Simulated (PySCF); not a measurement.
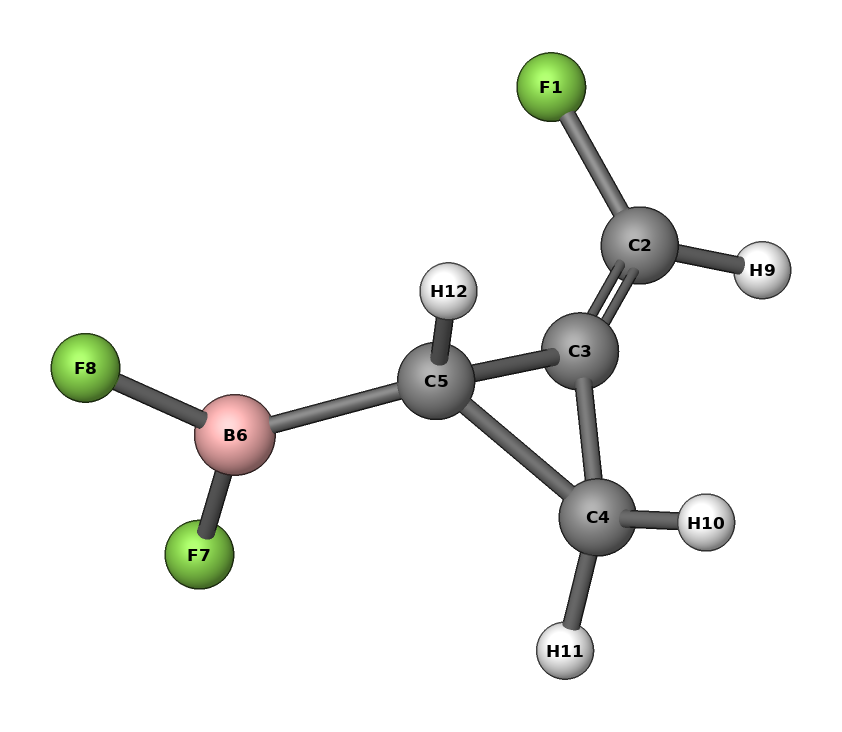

The questions are on isotropic NMR shieldings of the F atoms. The computed structure is the end point of a GFN2-xTB optimisation. No frequency run is at hand to confirm it as a minimum. Properties computed with GIAO PBE0/pcSseg-1 NMR shielding, non-relativistic, gas phase (PySCF 2.14.0).

Give the isotropic NMR shieldings of the F atoms atom by atom.

| atom | σ (ppm) |
| --- | --- |
| F1 | 298.4 |
| F7 | 259.3 |
| F8 | 238.3 |

The geometry is semi-empirical. Around B such bond lengths and angles can be off by a tenth of an ångström or more and by several degrees, and values that hang on the shape move with them.

Cost: the PBE0/pcSseg-1 NMR shielding run behind this (12 atoms in its input) took 16 s of wall time on one thread of Arm Neoverse V1, with a peak memory of 0.72 GiB. The host was shared with other jobs, which can slow a run.
